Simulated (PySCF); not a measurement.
## NMR shielding calculation of C$_{5}$H$_{11}$NO

The run: NMR shielding calculation of C$_{5}$H$_{11}$NO (N-tert-Butylformamide), SMILES CC(C)(C)NC=O. Method and program: GIAO WP04/pcSseg-2 NMR shielding, non-relativistic, IEF-PCM chloroform (PySCF 2.14.0).

The geometry comes from this level: PBE0-D3(BJ)/def2-TZVP. Figures and captions count atoms from 1; the log counts them from 0 in places.

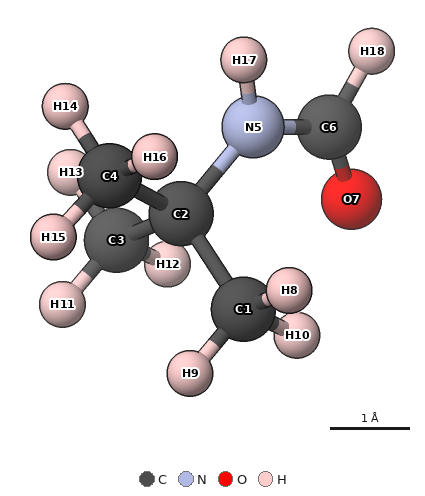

The input geometry (ball-and-stick view, seen at a tilt; atoms are numbered from 1 in the order of the input). Bond lengths as drawn: C–C 1.52 to 1.53 Å, C–H 1.09 to 1.11 Å, C–N 1.35 to 1.47 Å, C–O 1.21 Å and H–N 1.01 Å.

Input file:
```
{"job": {"kind": "nmr", "xc": "WP04", "basis": "pcSseg-2", "pop": false, "solvent": "chloroform"}, "charge": 0, "multiplicity": 1}
C     -0.156843     0.597671     1.422756
C     -0.177841     0.198001    -0.049798
C     -1.253418    -0.854268    -0.302731
C     -0.432102     1.422155    -0.917637
N      1.135118    -0.325955    -0.442090
C      1.743340    -1.410937     0.076147
O      1.312326    -2.120820     0.957833
H      0.605864     1.358812     1.602378
H     -1.127380     1.007422     1.711209
H      0.058289    -0.267107     2.049717
H     -2.232628    -0.461779    -0.019366
H     -1.053682    -1.751764     0.281924
H     -1.283995    -1.124770    -1.360787
H     -0.432710     1.158214    -1.979067
H     -1.405307     1.853392    -0.679081
H      0.327642     2.189880    -0.746426
H      1.621666     0.150119    -1.182937
H      2.723447    -1.598800    -0.405292
```

The first line tells a small driver script what to run in PySCF; the rest is the geometry in Å.

Hardware: 2 CPU threads, shared host.

Launched with:
```bash
OMP_NUM_THREADS=2 python <driver script> task.json out
```

Output:
```
coarse grid: 14400 points
cycle   1  E = -334.8018712448  dE =  7.450e-01  |g| = 1.247e+00  |ddm| = 2.625e+00
cycle   2  E = -333.7758925207  dE =  1.026e+00  |g| = 2.464e+00  |ddm| = 3.330e+00
cycle   3  E = -335.0469124290  dE = -1.271e+00  |g| = 5.138e-01  |ddm| = 2.996e+00
cycle   4  E = -335.0978429869  dE = -5.093e-02  |g| = 1.769e-01  |ddm| = 3.820e-01
cycle   5  E = -335.1032184379  dE = -5.375e-03  |g| = 7.805e-02  |ddm| = 1.386e-01
cycle   6  E = -335.1044700603  dE = -1.252e-03  |g| = 1.345e-02  |ddm| = 4.875e-02
cycle   7  E = -335.1045070455  dE = -3.699e-05  |g| = 2.614e-03  |ddm| = 9.162e-03
cycle   8  E = -335.1045083116  dE = -1.266e-06  |g| = 9.863e-04  |ddm| = 2.854e-03
final grid: 137336 points
cycle   9  E = -335.1173941208  dE = -2.746e-04  |g| = 1.117e-02  |ddm| = 1.644e-01
cycle  10  E = -335.1173571279  dE =  3.699e-05  |g| = 1.696e-02  |ddm| = 2.077e-02
cycle  11  E = -335.1174194096  dE = -6.228e-05  |g| = 4.553e-03  |ddm| = 1.244e-02
cycle  12  E = -335.1174232757  dE = -3.866e-06  |g| = 7.562e-04  |ddm| = 2.980e-03
cycle  13  E = -335.1174233629  dE = -8.724e-08  |g| = 3.693e-04  |ddm| = 7.426e-04
cycle  14  E = -335.1174233913  dE = -2.842e-08  |g| = 7.573e-05  |ddm| = 2.536e-04
cycle  15  E = -335.1174233923  dE = -9.470e-10  |g| = 2.430e-05  |ddm| = 5.069e-05
```

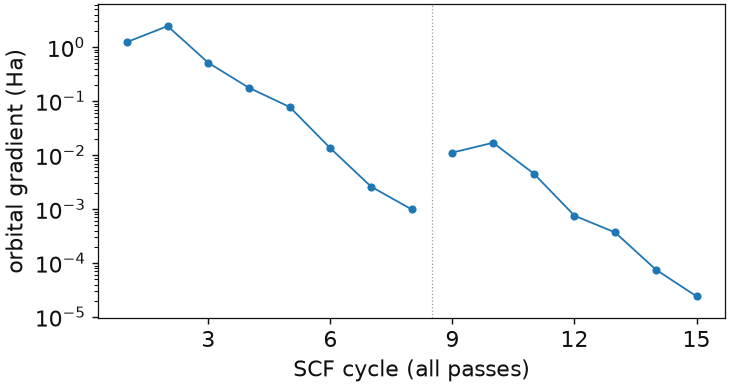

Convergence of the self-consistent field: orbital gradient against the SCF cycle. The dotted line marks the change from a coarse to the final integration grid. The first 8 cycles use a coarse grid, the final grid takes over at cycle 9, and the field converges after 15 cycles in all.

```
converged SCF energy = -335.1174233923

GIAO shielding tensors (ppm)
atom      isotropic    diamagn.    paramagn.     s11        s22        s33       span
  0 C      146.221     244.325     -98.104    124.755    140.295    173.613     48.858
  1 C      114.170     242.036    -127.866     95.074    109.048    138.388     43.313
  2 C      146.405     244.328     -97.923    124.885    140.641    173.690     48.805
  3 C      142.190     242.926    -100.735    124.137    128.657    173.778     49.641
  4 N       86.634     320.915    -234.281    -36.266    122.322    173.847    210.113
  5 C        5.355     247.229    -241.874    -88.814     25.875     79.002    167.816
  6 O      -58.079     399.822    -457.901   -342.194   -168.730    336.687    678.880
  7 H       30.962      31.693      -0.731     27.742     28.748     36.396      8.654
  8 H       30.930      31.762      -0.832     27.607     28.752     36.432      8.824
  9 H       29.427      32.270      -2.843     24.872     29.429     33.981      9.109
 10 H       30.938      31.774      -0.836     27.601     28.766     36.446      8.845
 11 H       29.430      32.280      -2.850     24.857     29.461     33.972      9.115
 12 H       30.972      31.705      -0.732     27.733     28.772     36.412      8.679
 13 H       30.722      31.311      -0.590     27.534     28.483     36.148      8.614
 14 H       30.762      30.874      -0.112     27.497     28.674     36.116      8.619
 15 H       30.699      31.274      -0.575     27.485     28.491     36.120      8.636
 16 H       26.410      34.089      -7.678     22.006     26.751     30.473      8.467
 17 H       23.803      26.931      -3.128     19.672     23.999     27.738      8.067
```

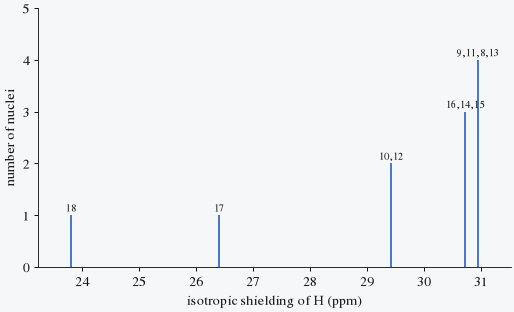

Isotropic shieldings of the hydrogen nuclei in this fixed geometry, labelled by atom number; shielding grows to the right, so chemical shift grows to the left. The least shielded is H18 (23.8 ppm), the most shielded H13 (31.0 ppm).

Results in brief:

| quantity | value |
| --- | --- |
| outcome | converged |
| total energy | −335.117423 hartree |
| HOMO | −8.54 eV |
| LUMO | −1.63 eV |
| dipole moment | 4.90 D |
| isotropic shielding, C | 5.4 to 146.4 ppm |
| isotropic shielding, N | 86.6 ppm |
| isotropic shielding, O | −58.1 ppm |
| isotropic shielding, H | 23.8 to 31.0 ppm |
| wall time | 4.2 min (CPU time 6.4 min) |
| peak memory | 2.5 GiB |

Hardware used: 2 threads of Intel Xeon at 2.5 GHz. The machine was shared with other jobs.
